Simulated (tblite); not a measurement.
```xyz
14
charge 0, multiplicity 1
C     3.1521    0.2630    0.7320
N     1.9065    0.1803    0.6719
Si    0.7657   -0.0466   -0.5799
S    -0.6256    1.5701   -0.3833
C    -2.0875    0.4894   -0.2230
C    -1.7983   -0.6901    0.6737
S    -0.4530   -1.7160   -0.0095
H     3.6218    0.3982    1.7014
H     3.8176    0.2119   -0.1310
H     1.1242   -0.2279   -1.9788
H    -2.8805    1.1090    0.1958
H    -2.3760    0.1615   -1.2221
H    -1.4972   -0.3640    1.6692
H    -2.6706   -1.3392    0.7521
```

What structure does this define?

Formula C₃H₇NS₂Si. Its SMILES string is `C=N[SiH]1SCCS1`. Independent rings (smallest set): 1 of 5 members. Among its groups: imine, Si–H bond, Si–N bond. Coordination: 1 C trigonal planar; 1 N bent; 1 Si tetrahedral; 2 S bent; 2 C tetrahedral.

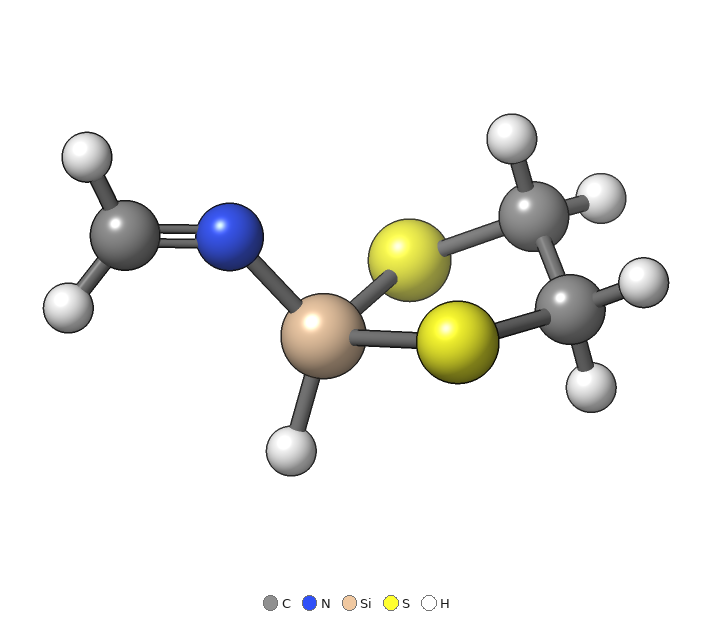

Figure made from data computed with tblite.

Time and hardware: the GFN2-xTB harmonic vibrations run behind this (14 atoms in its input) took 2.4 s (wall time) on one thread of AMD EPYC, with a peak memory of 0.18 GiB. The host was shared with other jobs.
